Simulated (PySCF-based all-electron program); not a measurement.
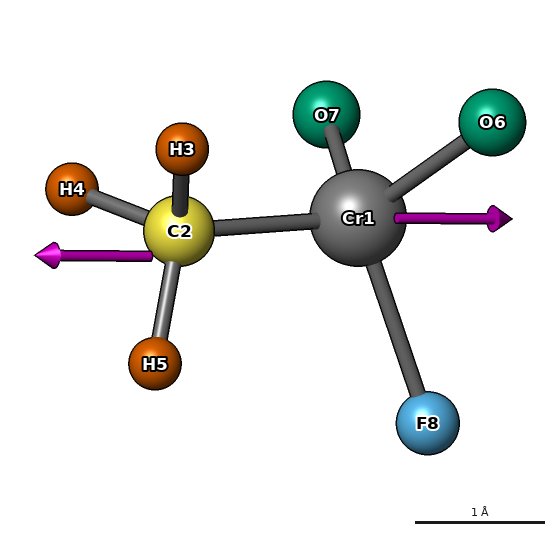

Arrows show the forces on the atoms, 0.09 Å of arrow for 1 eV/Å; forces under a tenth of the largest aren't drawn. Charge 0, singlet. Level of theory: PBE, all-electron, scalar-relativistic (Koelling-Harmon), large uncontracted Gaussian sets (PySCF-based all-electron program).

Q: Which bond do the forces act along most?

A: Cr1–C2, now 1.616 Å: the forces push its atoms apart, so a first step downhill lengthens it.

List the force components in the frame of the picture (x right, y up, z towards the viewer), in eV/Å.

```csv
atom,Fx,Fy,Fz
Cr1,10.14,−0.06,−5.83
C2,−10.14,0.09,5.65
H3,−0.21,−0.12,0.03
H4,−0.08,−0.15,0.14
H5,0.20,−0.14,0.04
O6,0.20,0.25,0.28
O7,−0.14,0.35,−0.25
F8,0.02,−0.21,−0.05
```
